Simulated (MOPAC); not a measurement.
# CH4AlBrOS (SMILES C[O][Al]([SH])[Br]) at PM7-

What is the vertical ionisation energy of CH4AlBrOS at PM7-? 

The results are computed with MOPAC 23.2.5.

8 further runs of the same task are left out: 8 set aside as unsound or not needed.

**1. The structure to begin with**

CH4AlBrOS has 9 atoms, charge 0, and is taken as a singlet. As SMILES, `C[O][Al]([SH])[Br]`. The shape was relaxed beforehand at PM7-. This is one conformer, not always the lowest.

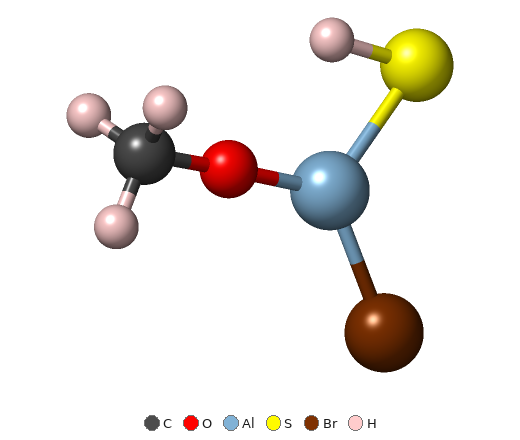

Viewed from a chosen angle; carbon dark grey, oxygen red, aluminium light blue, sulfur yellow, bromine brown, hydrogen pink.

**2. The harmonic vibrations at PM7-**

Contents of input.mop:

```
FORCE THERMO(200,600,200) PM7- AUX(PRECISION=6) THREADS=1
CH4AlBrOS frequencies
C[O][Al]([SH])[Br]
C 0.099475 1 -1.780026 1 0.048258 1
O 0.102777 1 -0.403917 1 -0.073035 1
Al 0.132716 1 1.251248 1 -0.249472 1
S -1.075638 1 2.556688 1 1.080543 1
Br 1.272628 1 2.240983 1 -1.692583 1
H -0.925206 1 -2.138044 1 -0.132016 1
H 0.792819 1 -2.192542 1 -0.700310 1
H 0.429345 1 -2.035658 1 1.066340 1
H -1.164981 1 1.164113 1 1.303089 1
```

Launch:

```bash
mopac input.mop
```

input.out, shortened:

```text
MOPAC v23.2.5
PM7- CALCULATION RESULTS
[...]
           Empirical Formula: C H4 O Al S Br  =     9 atoms
      MOLECULAR POINT GROUP   :   Cs
[...]
 DIPOLE           X         Y         Z       TOTAL
 POINT-CHG.    -3.918     1.903     0.014     4.356
 HYBRID        -0.266    -1.000    -0.006     1.035
 SUM           -4.184     0.903     0.008     4.281
          GRADIENT NORM =   0.01208
[...]
          ZERO POINT ENERGY      31.787 KCAL/MOL
[...]
 FREQUENCY           109.91         C 1 -- O 2         +24.5% (497.6%)      0.1%
[...]
 FREQUENCY           124.68         C 1 -- O 2         +29.5% (327.0%)      0.0%
[...]
 FREQUENCY          2310.97         S 4 -- H 9         +51.3% ( 99.8%)     98.4%
[...]
 FREQUENCY          2638.54         C 1 -- H 6         +49.1% ( 72.3%)     98.6%
[...]
 FREQUENCY          2643.46         C 1 -- H 7         +61.7% ( 81.0%)     99.5%
[...]
 FREQUENCY          2730.51         C 1 -- H 7         +37.3% ( 58.6%)     96.7%
[...]
   TEMP. (K)   PARTITION FUNCTION   H.O.F.    ENTHALPY  HEAT CAPACITY ENTROPY
                                   KCAL/MOL   CAL/MOLE    CAL/K/MOL  CAL/K/MOL
 298.00  VIB.     0.5864D+02                  2891.6000    17.2145    17.7941
         ROT.     0.6245D+06                   888.2803     2.9808    29.4994
         INT.     0.3662D+08                  3779.8803    20.1953    47.2935
         TRA.     0.2162D+28                  1480.4672     4.9680    41.3147
         TOT.                     -125.175    5260.3475    25.1633    88.6083
 200.00  VIB.     0.1112D+02                  1387.8336    13.3788    11.7257
         ROT.     0.3434D+06                   596.1613     2.9808    28.3108
[...]
           FORCE CONSTANT IN CARTESIAN COORDINATES (Millidynes/A)
    ATOM   CHEMICAL       X               Y               Z
   NUMBER   SYMBOL  FORCE CONSTANT  FORCE CONSTANT  FORCE CONSTANT
      1       C        7.705963        6.241140        6.273310
      2       O       12.635375        1.243098        1.139404
      3      Al        8.043851        4.138810        0.757920
      4       S        3.978705        2.567117        0.049408
      5      Br        1.153917        2.694832        0.065518
      6       H        1.222004        1.371774        2.844708
      7       H        1.197870        3.619515        0.573238
      8       H        1.222597        1.337874        2.878014
      9       H        2.923244        0.652789        0.015796
[...]
 * JOB ENDED NORMALLY *
[...]
```

Run time: 2 s. Hardware: 1 thread of Arm Neoverse N1, shared host.

**3. The doublet cation: a single-point energy at PM7-**

Contents of mol.mop:

```
pm7- disp charge=1 1scf uhf threads=1 aux(precision=6)
energy of CH4AlBrOS

C 0.099475 1 -1.780026 1 0.048258 1
O 0.102777 1 -0.403917 1 -0.073035 1
Al 0.132716 1 1.251248 1 -0.249472 1
S -1.075638 1 2.556688 1 1.080543 1
Br 1.272628 1 2.240983 1 -1.692583 1
H -0.925206 1 -2.138044 1 -0.132016 1
H 0.792819 1 -2.192542 1 -0.700310 1
H 0.429345 1 -2.035658 1 1.066340 1
H -1.164981 1 1.164113 1 1.303089 1
```

Launch:

```bash
mopac mol.mop
```

mol.out, shortened:

```text
MOPAC v23.2.5
PM7- CALCULATION RESULTS
[...]
           Empirical Formula: C H4 O Al S Br  =     9 atoms
      MOLECULAR POINT GROUP   :   Cs
[...]
     SCF FIELD WAS ACHIEVED
[...]
                              SUM =         89.53881 KCAL/MOL = FINAL HEAT OF FORMATION
          TOTAL ENERGY            =       -931.12482 EV
          ELECTRONIC ENERGY       =      -2745.20040 EV
          CORE-CORE REPULSION     =       1814.07557 EV
          COSMO AREA              =        152.29 SQUARE ANGSTROMS
          COSMO VOLUME            =        143.76 CUBIC ANGSTROMS
          IONIZATION POTENTIAL    =         14.373924 EV
          ALPHA SOMO LUMO (EV)    =        -14.407 -6.570
          BETA  SOMO LUMO (EV)    =        -14.374 -8.960
          NO. OF ALPHA ELECTRONS  =         15
          NO. OF BETA  ELECTRONS  =         14
          MOLECULAR WEIGHT        =        170.9875         POINT GROUP:  Cs
[...]
              NET ATOMIC CHARGES AND DIPOLE CONTRIBUTIONS
  ATOM NO.   TYPE          CHARGE      No. of ELECS.   s-Pop       p-Pop       d-Pop
    1          C          -0.053275        4.0533     1.08701     2.96626
    2          O          -0.474320        6.4743     1.61761     4.85671
    3         Al           0.275892        2.7241     0.18164     1.63114     0.91133
    4          S           0.455436        5.5446     1.86261     3.56863     0.11333
    5         Br           0.189090        6.8109     1.78359     5.02485     0.00247
    6          H           0.140147        0.8599     0.85985
    7          H           0.153656        0.8463     0.84634
    8          H           0.139649        0.8604     0.86035
    9          H           0.173724        0.8263     0.82628
 DIPOLE           X         Y         Z       TOTAL
 POINT-CHG.    -4.046    -0.141     4.835     6.306
 HYBRID        -0.811    -0.348     0.994     1.329
 SUM           -4.857    -0.489     5.829     7.603
[...]
                    (S**2)  =    0.761076
[...]
 * JOB ENDED NORMALLY *
[...]
```

Run time: 0.24 s. Hardware: 1 thread of Arm Neoverse N1, shared host.

**4. Outcome**

Level: PM7-.

```
                                          quantity            value
                    run 2, PM7-: heat of formation  -125.2 kcal/mol
           run 2, PM7-: lowest harmonic wavenumber         110 cm⁻¹
          run 2, PM7-: highest harmonic wavenumber        2731 cm⁻¹
                    run 2, PM7-: zero-point energy     133.0 kJ/mol
                      doublet cation: total energy     -34.21821 Eh
        doublet cation: HOMO energy (over α and β)        -14.37 eV
        doublet cation: LUMO energy (over α and β)         -8.96 eV
                 doublet cation: heat of formation    89.5 kcal/mol
                              doublet cation: ⟨S²⟩            0.761
vertical ionisation energy (to the doublet cation)         9.311 eV
```

The vertical ionisation energy comes to 9.31 eV (215 kcal/mol). All 21 modes (run 2, PM7-) are real, so the shape is a minimum at this level.
